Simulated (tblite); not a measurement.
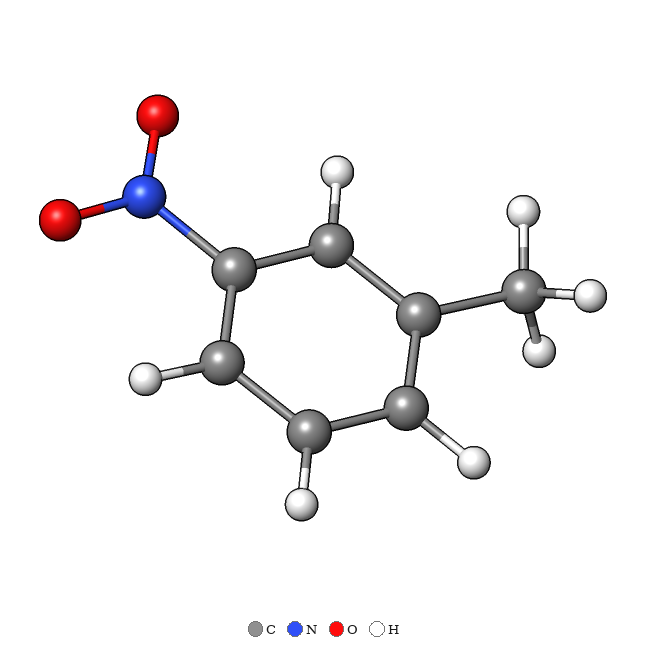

Simulated data, not a measurement (program: tblite).

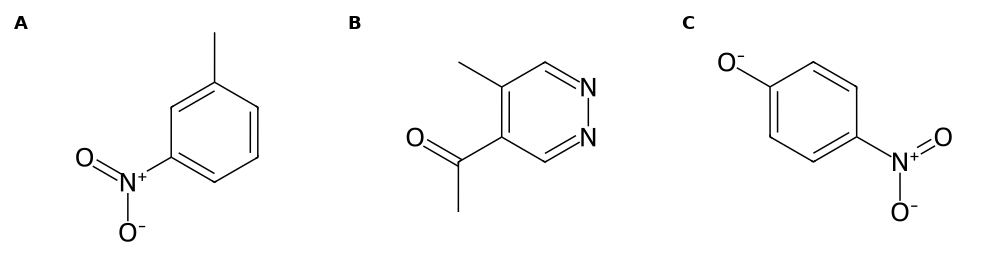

> The first picture shows one of the molecules drawn in the second. Which?

A, `Cc1cccc([N+](=O)[O-])c1`.

Cost: 3 timed runs behind this (inputs of 14 to 18 atoms) needed 0.45 to 0.56 s of wall time each, on one thread of Arm Neoverse V1 or Arm Neoverse V2. The hosts were shared, so the times are rough.
